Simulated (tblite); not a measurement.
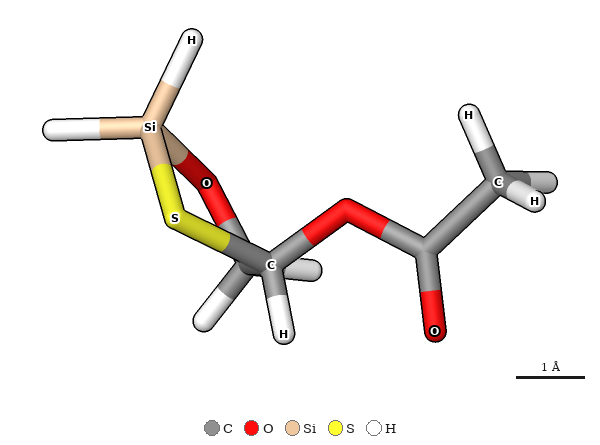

Figure 1. The structure as given in the input (stick view, seen at a tilt). Bond lengths as drawn: C–C 1.50 to 1.53 Å, C–H 1.08 to 1.10 Å, C–O 1.20 to 1.42 Å, C–S 1.81 Å, H–Si 1.45 Å, O–Si 1.62 Å and S–Si 2.15 Å.

## C₄H₈O₃SSi: frequency calculation

System: C₄H₈O₃SSi.
Method: GFN2-xTB harmonic vibrations, gas phase (tblite 0.8.0).

It belongs to a series of runs on one base structure; here: H on C replaced by OCOCH3.

Input file:
```
{"job": {"kind": "ir", "xc": "GFN2-xTB", "basis": "xTB"}, "charge": 0, "multiplicity": 1}
C      2.898820     0.309681    -0.124313
C      1.790252    -0.524439     0.451718
O      1.904949    -1.635050     0.891511
O      0.618498     0.136545     0.396991
C     -0.527346    -0.505109     0.926898
C     -1.434419    -0.986425    -0.204141
O     -2.131175     0.082297    -0.768437
Si    -2.428710     1.397191     0.138633
S     -1.430393     0.709517     1.919880
H      3.207896    -0.127600    -1.071932
H      3.751704     0.287485     0.549180
H      2.562252     1.328917    -0.282007
H     -0.215823    -1.335765     1.567562
H     -2.143724    -1.720689     0.191849
H     -0.828807    -1.454571    -0.986724
H     -3.841683     1.508262     0.441628
H     -1.759288     2.541782    -0.450360
```

The first line tells a small driver script what to run in tblite; the rest is the geometry in Å.

Hardware: 1 CPU thread, shared host.

Command:
```bash
OMP_NUM_THREADS=1 python <driver script> task.json out
```

The program's output:
```
mode    cm-1     km/mol
  1     -37.7      1.24
  2       6.6      3.34
  3      49.9      1.99
  4      87.5      1.95
  5     142.9     16.31
  6     200.1      7.18
  7     250.0      1.29
  8     364.9      1.84
  9     385.6      9.95
 10     419.0      6.41
 11     482.2     15.74
 12     505.4     50.99
 13     570.9     94.69
 14     574.4      8.82
 15     601.8     15.59
 16     628.8     17.30
 17     680.7    208.27
 18     761.5    172.76
 19     785.1     33.45
 20     807.5    203.18
 21     899.3     17.42
 22     952.3     13.83
 23     999.2      9.95
 24    1006.4     28.51
 25    1011.3     17.94
 26    1054.9    152.97
 27    1120.7    112.83
 28    1162.7     27.99
 29    1173.6    490.89
 30    1202.3     11.41
 31    1280.1      7.20
 32    1304.5      7.78
 33    1365.5     51.70
 34    1436.8      8.74
 35    1443.2      3.96
 36    1461.0      2.40
 37    1787.0    438.89
 38    2360.2    282.94
 39    2382.9    130.50
 40    2936.5     22.27
 41    2952.6     17.74
 42    2955.4     14.84
 43    3026.1      1.59
 44    3046.4      0.83
 45    3071.3      7.71
```

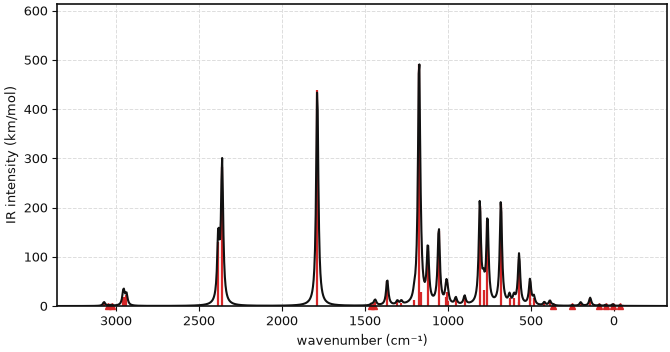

Figure 2. Harmonic infrared spectrum, unscaled: sticks (degenerate modes added up, dark ones marked on the axis) with a Lorentzian envelope of 16 cm⁻¹ full width, scaled to the tallest stick; imaginary modes are drawn at negative wavenumbers. 45 modes from 38i to 3071 cm⁻¹, 1 imaginary beyond 8i (38i cm⁻¹): not a clean minimum; so soft a mode can be a shallow saddle, an incomplete relaxation or noise of the force constants. The strongest line is at 1174 cm⁻¹ (491 km/mol).

Key numbers:

```csv
quantity,value
outcome,converged
total energy,−814.0285 eV
zero-point energy,73.9040 kcal/mol
wall time,1.3 s
peak memory,0.18 GiB
```

Hardware used: one thread of Arm Neoverse N1. The machine was shared with other jobs.
